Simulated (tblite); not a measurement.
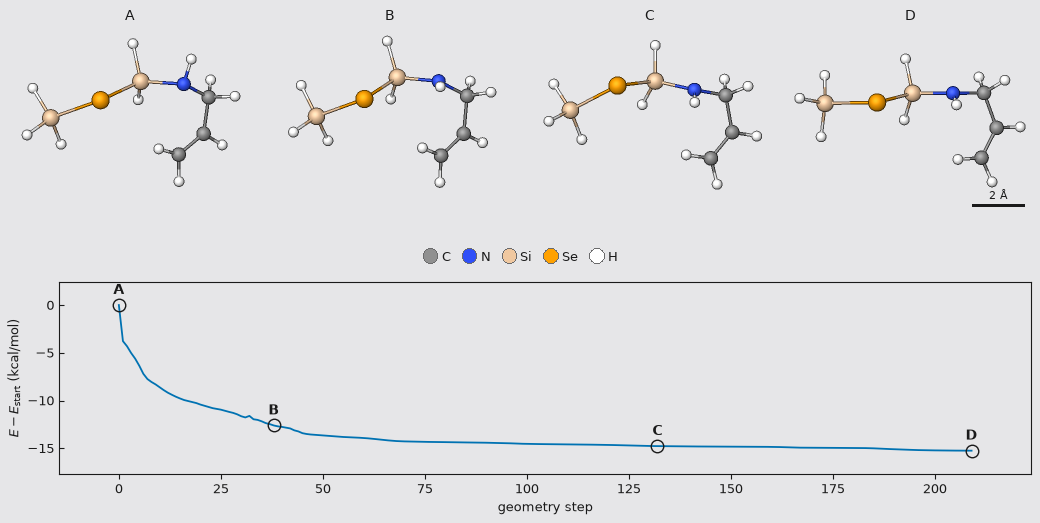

Frames of a relaxation of C3H11NSeSi2, marked on the history of the run. A ball-and-stick model, seen at a tilt.

All numbers below come from tblite, GFN2-xTB geometry optimisation, gas phase. 

**Describe the path.**

The energy falls by 15.3 kcal/mol in 209 geometry steps. An H atom moves most after the best rigid fit: 1.92 Å. By element the largest moves are H 1.92 Å, C 0.92 Å, Si 0.62 Å, N 0.55 Å, Se 0.21 Å. Among the contacts that change: N–Si 1.771 → 1.703 Å, H–N 1.054 → 1.011 Å, C–H 1.138 → 1.098 Å, C–H 1.115 → 1.076 Å. Among the angles between lasting bonds that change: Si–Se–Si 110.9° → 99.5°, Si–N–H 107.7° → 118.7°, N–Si–Se 113.0° → 103.2°. Among other motions, groups turn about Se–Si by about 25°, Se–Si by about 20°. From step 0 to 38: an H atom moves most (1.24 Å), energy −12.6 kcal/mol. From step 38 to 132: an H atom moves most (0.72 Å), energy −2.16 kcal/mol. From step 132 to 209: an H atom moves most (0.97 Å), energy −0.48 kcal/mol.

| step | E − E(0), kcal/mol |
| --- | --- |
| 0 | 0.00 |
| 1 | -3.78 |
| 2 | -4.32 |
| 3 | -5.02 |
| 4 | -5.62 |
| 5 | -6.35 |
| 6 | -7.20 |
| 7 | -7.75 |
| 8 | -8.06 |
| 9 | -8.31 |
| 10 | -8.61 |
| 20 | -10.43 |
| 31 | -11.77 |
| 41 | -12.84 |
| 52 | -13.73 |
| 62 | -14.00 |
| 73 | -14.31 |
| 83 | -14.38 |
| 94 | -14.46 |
| 104 | -14.57 |
| 115 | -14.62 |
| 125 | -14.70 |
| 136 | -14.80 |
| 146 | -14.82 |
| 157 | -14.85 |
| 167 | -14.94 |
| 178 | -14.97 |
| 188 | -15.08 |
| 199 | -15.22 |
| 209 | -15.26 |

Run time: the GFN2-xTB geometry optimisation behind this (18 atoms in its input) took 3.3 s (wall time) on one thread of Arm Neoverse N1, with a peak memory of 0.18 GiB. The host was shared with other jobs, which can slow a run.
